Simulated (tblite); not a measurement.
# Run report: CH6F3NSi2, geometry relaxation

System: CH6F3NSi2.
Method: GFN2-xTB geometry optimisation, gas phase (tblite 0.8.0).

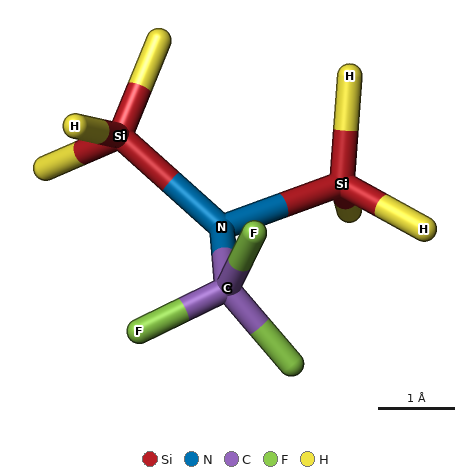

The input geometry (stick view, seen at a tilt). Bond lengths as drawn: C–F 1.30 to 1.32 Å, C–N 1.43 Å, H–Si 1.41 to 1.44 Å and N–Si 1.81 to 1.82 Å.

## Input
```
{"job": {"kind": "relax", "xc": "GFN2-xTB", "basis": "xTB"}, "charge": 0, "multiplicity": 1}
Si    -0.805891    -1.595136     0.470816
N      0.749622    -1.050039    -0.302970
Si     0.928121     0.746854    -0.406028
C      1.239584    -1.835083    -1.386670
F      0.478087    -1.672508    -2.421787
F      2.470196    -1.509678    -1.695865
F      1.283322    -3.108821    -1.061525
H     -1.203153    -2.848885    -0.073681
H     -0.637982    -1.736936     1.868235
H     -1.836687    -0.642177     0.246003
H      1.935358     1.210219     0.462526
H     -0.295695     1.373226    -0.092779
H      1.268858     1.065463    -1.767822
```

The first line tells a small driver script what to run in tblite; the rest is the geometry in Å.

Command:
```bash
OMP_NUM_THREADS=1 python <driver script> task.json out
```

## Output
```
step      E/eV     max force
  0    -703.39646    3.922
  1    -703.71779    0.904
  2    -703.76683    0.464
  3    -703.79968    0.539
  4    -703.84399    0.581
  5    -703.87866    0.470
  6    -703.90467    0.343
  7    -703.92454    0.343
  8    -703.94077    0.407
  9    -703.95525    0.321
 10    -703.96422    0.246
 11    -703.96890    0.217
 12    -703.97425    0.261
 13    -703.98344    0.387
 14    -703.99534    0.392
 15    -704.00513    0.239
 16    -704.01036    0.148
 17    -704.01296    0.118
 18    -704.01597    0.184
 19    -704.02099    0.226
 20    -704.02632    0.185
 21    -704.02994    0.127
 22    -704.03143    0.081
 23    -704.03207    0.062
 24    -704.03255    0.049
 25    -704.03300    0.052
 26    -704.03341    0.052
 27    -704.03383    0.058
 28    -704.03433    0.063
 29    -704.03499    0.077
 30    -704.03585    0.093
 31    -704.03682    0.102
 32    -704.03767    0.078
 33    -704.03830    0.067
 34    -704.03878    0.062
 35    -704.03933    0.074
 36    -704.04009    0.087
 37    -704.04126    0.089
 38    -704.04298    0.129
 39    -704.04500    0.127
 40    -704.04667    0.101
 41    -704.04770    0.075
 42    -704.04823    0.093
 43    -704.04860    0.056
 44    -704.04934    0.072
 45    -704.05006    0.114
 46    -704.05157    0.161
 47    -704.05366    0.179
 48    -704.05625    0.146
 49    -704.05857    0.111
 50    -704.06047    0.127
 51    -704.06192    0.123
 52    -704.06365    0.159
 53    -704.06617    0.160
 54    -704.07120    0.111
 55    -704.07300    0.104
 56    -704.07474    0.077
 57    -704.07561    0.061
 58    -704.07624    0.057
 59    -704.07662    0.059
 60    -704.07689    0.046
 61    -704.07707    0.029
 62    -704.07721    0.025
 63    -704.07729    0.025
 64    -704.07742    0.028
 65    -704.07756    0.031
 66    -704.07772    0.033
 67    -704.07790    0.034
 68    -704.07807    0.033
 69    -704.07820    0.028
 70    -704.07830    0.030
 71    -704.07841    0.028
 72    -704.07853    0.027
 73    -704.07865    0.029
 74    -704.07878    0.028
 75    -704.07897    0.033
 76    -704.07928    0.050
 77    -704.07974    0.062
 78    -704.08036    0.073
 79    -704.08110    0.075
 80    -704.08195    0.067
 81    -704.08275    0.081
 82    -704.08324    0.058
 83    -704.08320    0.070
 84    -704.08365    0.036
 85    -704.08377    0.031
 86    -704.08399    0.037
 87    -704.08422    0.036
 88    -704.08440    0.030
 89    -704.08452    0.020
 90    -704.08459    0.020
 91    -704.08463    0.019
 92    -704.08468    0.017
 93    -704.08474    0.020
 94    -704.08482    0.024
 95    -704.08489    0.029
 96    -704.08496    0.026
 97    -704.08501    0.020
 98    -704.08505    0.017
 99    -704.08508    0.010
100    -704.08510    0.011
101    -704.08512    0.009
102    -704.08513    0.010
103    -704.08514    0.009
104    -704.08515    0.010
105    -704.08517    0.014
106    -704.08519    0.013
107    -704.08521    0.013
108    -704.08522    0.014
109    -704.08524    0.016
110    -704.08525    0.011
111    -704.08527    0.011
112    -704.08528    0.009
113    -704.08529    0.009
114    -704.08530    0.011
115    -704.08532    0.017
116    -704.08534    0.023
117    -704.08538    0.022
118    -704.08543    0.018
119    -704.08547    0.020
120    -704.08553    0.028
121    -704.08560    0.043
122    -704.08569    0.047
123    -704.08579    0.035
124    -704.08589    0.028
125    -704.08597    0.022
126    -704.08603    0.016
127    -704.08607    0.016
128    -704.08610    0.015
129    -704.08611    0.027
130    -704.08614    0.013
131    -704.08615    0.011
132    -704.08617    0.006
```

## Trajectory as extended XYZ (Å, eV, eV/Å), 8 of the 28 frames kept, from step=0 to step=132
```
13
Properties=species:S:1:pos:R:3:forces:R:3 step=0 energy=-703.39646
Si   -0.8059   -1.5951    0.4708    1.4070   0.0650  -0.8950
N     0.7496   -1.0500   -0.3030   -0.8640   0.3690   0.1440
Si    0.9281    0.7469   -0.4060    0.2950  -1.6780  -0.8340
C     1.2396   -1.8351   -1.3867   -0.7390   1.7750   3.4180
F     0.4781   -1.6725   -2.4218   -0.8000  -0.2910  -2.1250
F     2.4702   -1.5097   -1.6959    1.1040   0.4500  -0.5940
F     1.2833   -3.1088   -1.0615   -0.2020  -1.1490  -0.0150
H    -1.2032   -2.8489   -0.0737   -0.0720  -0.6880  -0.4490
H    -0.6380   -1.7369    1.8682    0.4620  -0.0070   1.0070
H    -1.8367   -0.6422    0.2460   -0.5750   0.6610  -0.2930
H     1.9354    1.2102    0.4625    0.9160   0.1030   0.8250
H    -0.2957    1.3732   -0.0928   -1.0670   0.3740   0.2940
H     1.2689    1.0655   -1.7678    0.1340   0.0170  -0.4840
13
Properties=species:S:1:pos:R:3:forces:R:3 step=20 energy=-704.02632
Si   -0.8641   -1.6321    0.4591    0.0690   0.0010  -0.0300
N     0.4755   -0.9301   -0.4396   -0.0840  -0.0350  -0.0670
Si    0.9469    0.7654   -0.4749   -0.0310  -0.1750   0.0010
C     1.1516   -1.7310   -1.2972   -0.0460   0.0360  -0.0540
F     0.5927   -1.8069   -2.5495    0.1020  -0.0280   0.1520
F     2.4169   -1.3176   -1.5291   -0.0930  -0.1180   0.0250
F     1.2495   -3.0175   -0.9038    0.0570   0.1600  -0.0510
H    -1.1628   -2.9357   -0.1139   -0.0280  -0.0140  -0.0190
H    -0.3822   -1.7212    1.8359   -0.0200  -0.0020   0.0300
H    -1.9803   -0.7057    0.2902    0.0210   0.0220   0.0130
H     2.0517    0.8830    0.4650    0.0960   0.0440   0.0750
H    -0.2601    1.4651   -0.0673   -0.0580   0.0380   0.0570
H     1.3385    1.0808   -1.8362    0.0150   0.0700  -0.1320
13
Properties=species:S:1:pos:R:3:forces:R:3 step=40 energy=-704.04667
Si   -0.8832   -1.6169    0.4138   -0.0560  -0.0530   0.0660
N     0.4135   -0.9100   -0.5332    0.0050  -0.0360   0.0650
Si    0.9259    0.7674   -0.4982    0.0050   0.0020  -0.0060
C     1.1765   -1.7481   -1.2716    0.0120   0.0100  -0.0730
F     0.7128   -1.9532   -2.5369   -0.0790  -0.0210  -0.0560
F     2.4363   -1.3070   -1.4631    0.0590  -0.0050   0.0600
F     1.2987   -2.9940   -0.7666    0.0190   0.0730   0.0410
H    -1.2765   -2.8776   -0.2045    0.0040   0.0480  -0.0270
H    -0.3451   -1.8079    1.7633   -0.0240  -0.0260  -0.0260
H    -1.9389   -0.6086    0.3637    0.0220  -0.0410  -0.0010
H     2.1092    0.8436    0.3560    0.0190   0.0140  -0.0290
H    -0.2360    1.4216    0.0859   -0.0090   0.0490   0.0150
H     1.1803    1.1874   -1.8703    0.0230  -0.0140  -0.0300
13
Properties=species:S:1:pos:R:3:forces:R:3 step=60 energy=-704.07689
Si   -0.9266   -1.6406    0.3458   -0.0060  -0.0120   0.0020
N     0.4564   -0.8847   -0.4348   -0.0190   0.0120   0.0050
Si    0.9161    0.8067   -0.5510   -0.0200  -0.0260   0.0020
C     1.2330   -1.7485   -1.1299    0.0180   0.0300  -0.0010
F     0.7295   -2.0952   -2.3514   -0.0010  -0.0180   0.0120
F     2.4631   -1.2798   -1.4021    0.0410  -0.0030  -0.0220
F     1.4258   -2.9321   -0.5086   -0.0230  -0.0130  -0.0070
H    -1.4506   -2.6646   -0.5543    0.0150   0.0240  -0.0050
H    -0.4378   -2.2177    1.5975   -0.0010   0.0060  -0.0080
H    -1.8556   -0.5322    0.5220    0.0100   0.0000   0.0240
H     2.2512    0.9478    0.0255   -0.0250  -0.0020   0.0070
H    -0.1161    1.4594    0.2443    0.0070   0.0040  -0.0200
H     0.8853    1.1780   -1.9647    0.0040  -0.0020   0.0110
13
Properties=species:S:1:pos:R:3:forces:R:3 step=75 energy=-704.07897
Si   -0.9216   -1.6419    0.3432   -0.0120   0.0200   0.0240
N     0.4655   -0.8823   -0.4240   -0.0030  -0.0110   0.0020
Si    0.9083    0.8103   -0.5605   -0.0200  -0.0060   0.0220
C     1.2390   -1.7511   -1.1168   -0.0020   0.0010  -0.0070
F     0.7257   -2.1093   -2.3316    0.0200   0.0140  -0.0090
F     2.4691   -1.2889   -1.3987    0.0060   0.0010  -0.0130
F     1.4292   -2.9334   -0.4904   -0.0040   0.0140   0.0150
H    -1.4588   -2.6098   -0.6062   -0.0260  -0.0200   0.0020
H    -0.4366   -2.2676    1.5716    0.0090  -0.0200  -0.0070
H    -1.8256   -0.5260    0.5842    0.0010   0.0090   0.0040
H     2.2372    0.9579    0.0279   -0.0110   0.0120  -0.0090
H    -0.1308    1.4743    0.2177    0.0170  -0.0180  -0.0210
H     0.8732    1.1642   -1.9779    0.0230   0.0030  -0.0020
13
Properties=species:S:1:pos:R:3:forces:R:3 step=95 energy=-704.08489
Si   -0.9099   -1.6486    0.3726    0.0050   0.0030   0.0160
N     0.4532   -0.8835   -0.4311   -0.0260   0.0110   0.0030
Si    0.8919    0.8100   -0.5879   -0.0080  -0.0160  -0.0010
C     1.2362   -1.7465   -1.1205   -0.0060   0.0100   0.0000
F     0.7473   -2.0858   -2.3503    0.0050   0.0120  -0.0060
F     2.4729   -1.2807   -1.3729    0.0090  -0.0080  -0.0020
F     1.4119   -2.9355   -0.5064    0.0120  -0.0090   0.0020
H    -1.5621   -2.5254   -0.5966    0.0040   0.0060  -0.0020
H    -0.3695   -2.3899    1.5105   -0.0070  -0.0010  -0.0020
H    -1.7374   -0.5160    0.7645    0.0070   0.0000  -0.0060
H     2.1485    0.9955    0.1334    0.0060   0.0040   0.0020
H    -0.2334    1.4942    0.0346    0.0040  -0.0080  -0.0030
H     1.0242    1.1087   -2.0114   -0.0040  -0.0030  -0.0040
13
Properties=species:S:1:pos:R:3:forces:R:3 step=115 energy=-704.08532
Si   -0.9115   -1.6479    0.3763    0.0110  -0.0010   0.0010
N     0.4588   -0.8873   -0.4188    0.0020   0.0010   0.0040
Si    0.8858    0.8069   -0.5974    0.0050  -0.0070  -0.0040
C     1.2449   -1.7460   -1.1106    0.0040   0.0000   0.0090
F     0.7639   -2.0711   -2.3469   -0.0040  -0.0050  -0.0160
F     2.4847   -1.2807   -1.3518   -0.0010   0.0040   0.0060
F     1.4173   -2.9404   -0.5069   -0.0110  -0.0010   0.0010
H    -1.5865   -2.4849   -0.6122   -0.0010  -0.0040  -0.0010
H    -0.3826   -2.4277    1.4931    0.0020  -0.0010  -0.0030
H    -1.7130   -0.5091    0.8017    0.0000   0.0040  -0.0020
H     2.1472    1.0068    0.1121   -0.0020   0.0050   0.0010
H    -0.2413    1.4869    0.0250    0.0000   0.0060   0.0020
H     1.0062    1.0910   -2.0253   -0.0040  -0.0010   0.0020
13
Properties=species:S:1:pos:R:3:forces:R:3 step=132 energy=-704.08617
Si   -0.9019   -1.6510    0.3950    0.0010  -0.0010  -0.0050
N     0.4608   -0.8897   -0.4112    0.0020  -0.0010  -0.0040
Si    0.8747    0.8054   -0.6139    0.0020   0.0020  -0.0020
C     1.2455   -1.7446   -1.1090    0.0040  -0.0020   0.0020
F     0.8235   -1.9754   -2.3885   -0.0050   0.0030  -0.0010
F     2.5169   -1.3241   -1.2569    0.0010   0.0040   0.0020
F     1.3303   -2.9758   -0.5680   -0.0020   0.0000   0.0020
H    -1.5854   -2.4899   -0.5864    0.0000  -0.0010   0.0030
H    -0.3594   -2.4279    1.5067   -0.0020  -0.0040   0.0040
H    -1.7020   -0.5128    0.8249    0.0010   0.0030   0.0000
H     2.1359    1.0281    0.0891    0.0010  -0.0040  -0.0010
H    -0.2533    1.4884    0.0037   -0.0030   0.0010  -0.0020
H     0.9882    1.0658   -2.0469   -0.0010   0.0020   0.0020
```

## Summary

- outcome: converged
- total energy: −704.0862 eV
- hardware: 1 CPU thread, shared host
- wall time: 2.6 s
- peak memory: 0.18 GiB

Hardware used: one thread of Arm Neoverse V1. The machine was shared with other jobs.
